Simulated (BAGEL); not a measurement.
**C5H11Cl (1-chloro-3-methylbutane): HF/3-21G (density fitting with cc-pvqz-jkfit)**

Aim: the vertical singlet–triplet gap of C5H11Cl (1-chloro-3-methylbutane) at HF/3-21G (density fitting with cc-pvqz-jkfit), from 2 runs. 

The results are computed with BAGEL 1.2.2.

3 further runs of the same task are left out: 2 that didn't finish, 1 set aside as unsound or not needed. Runs told in other sessions of the task aren't counted.

## Step 1: The structure to begin with

The species is C5H11Cl (17 atoms), meant as a singlet with charge 0. SMILES: `CC(C)CCCl`. Geometry: relaxed at PBE0-D4/def2-TZVP. This is one conformer, not always the lowest.

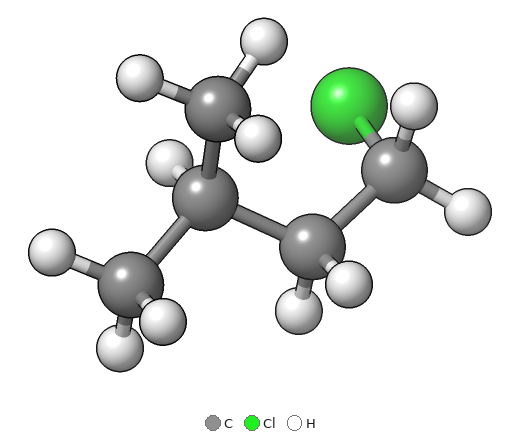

The structure, seen from a chosen angle (carbon grey, chlorine green, hydrogen white).

## Step 2: The energy at HF/3-21G (density fitting with cc-pvqz-jkfit)

File input.json:

```json
{ "bagel" : [

{
  "title" : "molecule",
  "basis" : "3-21g",
  "df_basis" : "cc-pvqz-jkfit",
  "angstrom" : true,
  "geometry" : [
    { "atom" : "C", "xyz" : [      -0.896880,      -1.705110,      -0.179170 ] },
    { "atom" : "C", "xyz" : [      -0.307580,      -0.397520,       0.328420 ] },
    { "atom" : "C", "xyz" : [       1.055590,      -0.627420,       0.963920 ] },
    { "atom" : "C", "xyz" : [      -0.252460,       0.619050,      -0.807720 ] },
    { "atom" : "C", "xyz" : [       0.283370,       1.984940,      -0.448640 ] },
    { "atom" : "Cl", "xyz" : [      -0.706660,       2.796130,       0.802670 ] },
    { "atom" : "H", "xyz" : [      -1.886120,      -1.552830,      -0.618660 ] },
    { "atom" : "H", "xyz" : [      -0.255810,      -2.150630,      -0.947000 ] },
    { "atom" : "H", "xyz" : [      -0.997900,      -2.432310,       0.630000 ] },
    { "atom" : "H", "xyz" : [      -0.977790,       0.003770,       1.096990 ] },
    { "atom" : "H", "xyz" : [       1.782580,      -0.968650,       0.219060 ] },
    { "atom" : "H", "xyz" : [       0.995070,      -1.393480,       1.740590 ] },
    { "atom" : "H", "xyz" : [       1.449030,       0.277500,       1.432190 ] },
    { "atom" : "H", "xyz" : [       0.391220,       0.226790,      -1.607510 ] },
    { "atom" : "H", "xyz" : [      -1.251510,       0.733600,      -1.240160 ] },
    { "atom" : "H", "xyz" : [       0.279160,       2.647430,      -1.313130 ] },
    { "atom" : "H", "xyz" : [       1.296680,       1.938760,      -0.051870 ] }
  ]
},

{
  "title" : "hf"
},

{
  "title" : "print",
  "file" : "orbitals.molden",
  "orbitals" : true
}

]}
```

Command:

```console
$ BAGEL_NUM_THREADS=1 BAGEL input.json > input.out
```

The log of the run:

```text
* using 1 threads per process

  ===============================================================
  ===============================================================

  *** Geometry ***

  { "atom" : "C", "xyz" : [     -1.694858,     -3.222191,     -0.338582 ] },
  { "atom" : "C", "xyz" : [     -0.581242,     -0.751204,      0.620624 ] },
  { "atom" : "C", "xyz" : [      1.994776,     -1.185652,      1.821545 ] },
  { "atom" : "C", "xyz" : [     -0.477080,      1.169835,     -1.526370 ] },
  { "atom" : "C", "xyz" : [      0.535492,      3.750993,     -0.847807 ] },
  { "atom" : "Cl", "xyz" : [     -1.335394,      5.283920,      1.516826 ] },
  { "atom" : "H", "xyz" : [     -3.564250,     -2.934423,     -1.169098 ] },
  { "atom" : "H", "xyz" : [     -0.483411,     -4.064102,     -1.789571 ] },
  { "atom" : "H", "xyz" : [     -1.885758,     -4.596400,      1.190527 ] },
  { "atom" : "H", "xyz" : [     -1.847755,      0.007124,      2.073011 ] },
  { "atom" : "H", "xyz" : [      3.368588,     -1.830483,      0.413963 ] },
  { "atom" : "H", "xyz" : [      1.880410,     -2.633296,      3.289238 ] },
  { "atom" : "H", "xyz" : [      2.738270,      0.524399,      2.706447 ] },
  { "atom" : "H", "xyz" : [      0.739299,      0.428571,     -3.037754 ] },
  { "atom" : "H", "xyz" : [     -2.365011,      1.386303,     -2.343563 ] },
  { "atom" : "H", "xyz" : [      0.527536,      5.002918,     -2.481456 ] },
  { "atom" : "H", "xyz" : [      2.450370,      3.663725,     -0.098020 ] },

  Number of auxiliary basis functions:     1239

  Since a DF basis is specified, we compute 2- and 3-index integrals:
    o Being stored without compression. Storage requirement is 0.063 GB

  Number of basis functions:       80
  Number of electrons      :       58

    * METHOD: MOLECULE                             2.04

  *** RHF ***

  === Nuclear Repulsion ===
   304.7554113638

      * DIIS with orbital gradients will be used.

  === RHF iteration (3-21g) ===
      0       -651.86342270          0.01320698           0.33
      1       -651.95766032          0.00356792           0.32
      2       -651.96592991          0.00129906           0.33
      3       -651.96688669          0.00013157           0.33
      4       -651.96690043          0.00003559           0.33
      5       -651.96690189          0.00000669           0.32
      6       -651.96690196          0.00000245           0.33
      7       -651.96690197          0.00000079           0.33
      8       -651.96690197          0.00000015           0.33
      9       -651.96690197          0.00000005           0.33
     10       -651.96690197          0.00000001           0.34
     11       -651.96690197          0.00000000           0.33
    * SCF iteration converged.

    * Permanent dipole moment:
           (   -0.479849,     0.597304,     0.651761) a.u.

    * METHOD: HF                                   4.52

    * METHOD: PRINT                                0.01

  ===============================================================
```

Wall time 6.9 s (1 thread of Arm Neoverse V2, shared host); peak memory 0.28 GiB.

## Step 3: The triplet, same level

File input.json:

```json
{ "bagel": [

{
  "title": "molecule",
  "basis": "3-21g",
  "df_basis": "cc-pvqz-jkfit",
  "angstrom": true,
  "geometry": [
    { "atom": "C", "xyz": [   -0.896880,   -1.705110,   -0.179170 ] },
    { "atom": "C", "xyz": [   -0.307580,   -0.397520,    0.328420 ] },
    { "atom": "C", "xyz": [    1.055590,   -0.627420,    0.963920 ] },
    { "atom": "C", "xyz": [   -0.252460,    0.619050,   -0.807720 ] },
    { "atom": "C", "xyz": [    0.283370,    1.984940,   -0.448640 ] },
    { "atom": "Cl", "xyz": [   -0.706660,    2.796130,    0.802670 ] },
    { "atom": "H", "xyz": [   -1.886120,   -1.552830,   -0.618660 ] },
    { "atom": "H", "xyz": [   -0.255810,   -2.150630,   -0.947000 ] },
    { "atom": "H", "xyz": [   -0.997900,   -2.432310,    0.630000 ] },
    { "atom": "H", "xyz": [   -0.977790,    0.003770,    1.096990 ] },
    { "atom": "H", "xyz": [    1.782580,   -0.968650,    0.219060 ] },
    { "atom": "H", "xyz": [    0.995070,   -1.393480,    1.740590 ] },
    { "atom": "H", "xyz": [    1.449030,    0.277500,    1.432190 ] },
    { "atom": "H", "xyz": [    0.391220,    0.226790,   -1.607510 ] },
    { "atom": "H", "xyz": [   -1.251510,    0.733600,   -1.240160 ] },
    { "atom": "H", "xyz": [    0.279160,    2.647430,   -1.313130 ] },
    { "atom": "H", "xyz": [    1.296680,    1.938760,   -0.051870 ] }
  ]
},
{ "title": "uhf", "nopen": 2 },
{ "title": "print", "file": "orbitals.molden", "orbitals": true }

]}
```

Command:

```console
$ BAGEL_NUM_THREADS=1 BAGEL input.json > input.out
```

The log of the run:

```text
* using 1 threads per process

  ===============================================================
  ===============================================================

  *** Geometry ***

  { "atom" : "C", "xyz" : [     -1.694858,     -3.222191,     -0.338582 ] },
  { "atom" : "C", "xyz" : [     -0.581242,     -0.751204,      0.620624 ] },
  { "atom" : "C", "xyz" : [      1.994776,     -1.185652,      1.821545 ] },
  { "atom" : "C", "xyz" : [     -0.477080,      1.169835,     -1.526370 ] },
  { "atom" : "C", "xyz" : [      0.535492,      3.750993,     -0.847807 ] },
  { "atom" : "Cl", "xyz" : [     -1.335394,      5.283920,      1.516826 ] },
  { "atom" : "H", "xyz" : [     -3.564250,     -2.934423,     -1.169098 ] },
  { "atom" : "H", "xyz" : [     -0.483411,     -4.064102,     -1.789571 ] },
  { "atom" : "H", "xyz" : [     -1.885758,     -4.596400,      1.190527 ] },
  { "atom" : "H", "xyz" : [     -1.847755,      0.007124,      2.073011 ] },
  { "atom" : "H", "xyz" : [      3.368588,     -1.830483,      0.413963 ] },
  { "atom" : "H", "xyz" : [      1.880410,     -2.633296,      3.289238 ] },
  { "atom" : "H", "xyz" : [      2.738270,      0.524399,      2.706447 ] },
  { "atom" : "H", "xyz" : [      0.739299,      0.428571,     -3.037754 ] },
  { "atom" : "H", "xyz" : [     -2.365011,      1.386303,     -2.343563 ] },
  { "atom" : "H", "xyz" : [      0.527536,      5.002918,     -2.481456 ] },
  { "atom" : "H", "xyz" : [      2.450370,      3.663725,     -0.098020 ] },

  Number of auxiliary basis functions:     1239

  Since a DF basis is specified, we compute 2- and 3-index integrals:
    o Being stored without compression. Storage requirement is 0.063 GB

  Number of basis functions:       80
  Number of electrons      :       58

    * METHOD: MOLECULE                             2.17

  *** Open-shell HF ***

  === Nuclear Repulsion ===
   304.7554113638

      * DIIS with orbital gradients will be used.

  === UHF iteration (3-21g) ===
      0       -651.50309485          0.02562367           0.70
      1       -651.64315585          0.00752398           0.68
      2       -651.67815103          0.00376501           0.68
      3       -651.69106551          0.00236301           0.71
      4       -651.69969684          0.00114057           0.64
      5       -651.70104619          0.00065955           0.66
      6       -651.70159865          0.00022151           0.66
      7       -651.70168490          0.00012718           0.69
      8       -651.70171406          0.00008384           0.71
      9       -651.70173128          0.00006396           0.70
     10       -651.70174638          0.00003752           0.71
     11       -651.70175184          0.00002037           0.71
     12       -651.70175387          0.00001603           0.69
     13       -651.70175500          0.00001475           0.71
     14       -651.70175582          0.00001434           0.67
     15       -651.70175641          0.00001422           0.66
     16       -651.70175772          0.00001403           0.68
     17       -651.70176044          0.00001361           0.68
     18       -651.70176927          0.00001228           0.69
     19       -651.70178613          0.00001048           0.73
     20       -651.70178909          0.00000955           0.69
     21       -651.70179639          0.00001030           0.70
     22       -651.70179490          0.00000551           0.68
     23       -651.70179845          0.00000807           0.68
     24       -651.70179856          0.00000343           0.69
     25       -651.70179926          0.00000190           0.69
     26       -651.70179930          0.00000087           0.70
     27       -651.70179931          0.00000045           0.71
     28       -651.70179931          0.00000016           0.68
     29       -651.70179931          0.00000009           0.69
     30       -651.70179931          0.00000005           0.71
     31       -651.70179931          0.00000002           0.69
     32       -651.70179931          0.00000001           0.69
     33       -651.70179931          0.00000001           0.67
    * SCF iteration converged.

    * S^2 (UHF) is 2.0087

    * Permanent dipole moment:
           (   -0.021337,    -0.015576,     0.031084) a.u.

    * METHOD: UHF                                 24.09

    * METHOD: PRINT                                0.01

  ===============================================================
```

It took 27 s on 1 thread of Arm Neoverse V2, shared host; peak memory 0.28 GiB.

## Step 4: Summary of results

At HF/3-21G (density fitting with cc-pvqz-jkfit):

```
                                        quantity          value
                           singlet: total energy  -651.96690 Eh
                          singlet: dipole moment         2.56 D
                            singlet: HOMO energy      -11.54 eV
                            singlet: LUMO energy        5.80 eV
                          singlet: HOMO–LUMO gap       17.34 eV
                           triplet: total energy  -651.70180 Eh
                          triplet: dipole moment         0.10 D
                                   triplet: ⟨S²⟩          2.009
vertical energy of the triplet above the singlet       7.214 eV
```

**Reading.** At this shape the triplet lies 7.21 eV (696 kJ/mol) above the singlet.
